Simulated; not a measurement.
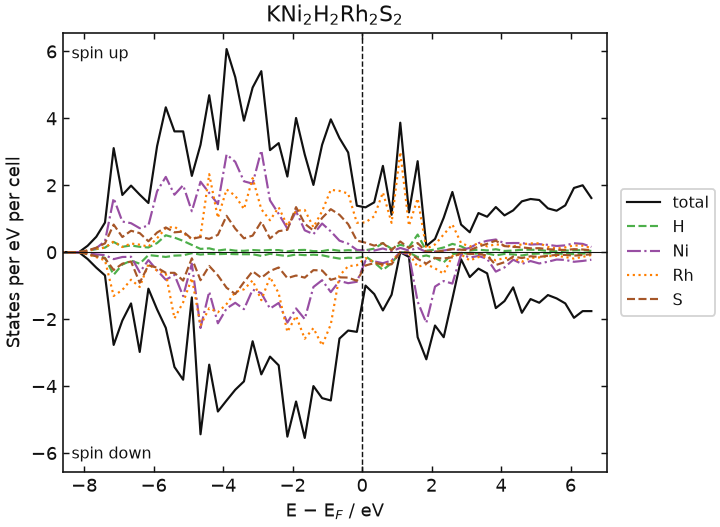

Density of states. Energies are counted from the Fermi level. The partial curves are projected on Löwdin-orthogonalised atomic shells; they sum to less than the total at higher energies, where shells without a projector contribute. Spin-down states are drawn negative.

System: KNi₂H₂Rh₂S₂ (interface cell), 9 atoms in the cell.

```xyz
9
Lattice="3.3559 0.0126 -0.0150 -0.0135 -3.5564 0.0445 -0.0498 -0.1378 11.0078" Properties=species:S:1:pos:R:3 pbc="T T T"
H     0.7670   -0.1439    0.5190
Rh    2.5052   -0.1002    2.1404
Rh    2.2460   -1.7766    0.6284
H     1.1715   -1.6766    2.3028
S     0.9088   -0.2796    4.2687
S     2.4269   -2.1905    7.7656
K     0.4931   -0.2837    9.6300
Ni    0.7027   -2.0636    5.7117
Ni    2.2375   -0.1499    5.8463
```

Level of theory: DFT with r2SCAN, PAW plane waves, U = 4.28 eV, J = 0.56 eV on Ni d; U = 2.73 eV, J = 0.67 eV on Rh d, spin-polarised, 5×5×2 k mesh, Fermi-Dirac smearing of 0.1 eV.

Q: Metal or insulator, and how many states lie at the Fermi level?

A: It is a metal. The density of states at the Fermi level is about 3.1 per eV and cell (mean within 0.25 eV), or 0.34 per atom.

Q: Is the cell magnetic? Give the net moment.

A: The two spin channels differ: the cell has a net moment of 0.3 μB, with spin down in the majority. Local moments are larger (4.8 μB in all) and partly cancel.

Q: Which states dominate at the Fermi level?

A: By projected weight, the states within 0.3 eV of the Fermi level are Rh (40 %), S (30 %) and Ni (20 %).

The atoms aren't at rest in this cell (largest force 3.9 eV/Å), so the relaxed material can differ.

Run time: the run behind this (9 atoms in its input) needed 44 s (wall time) on 2 threads (processor not recorded). The program was a development build.
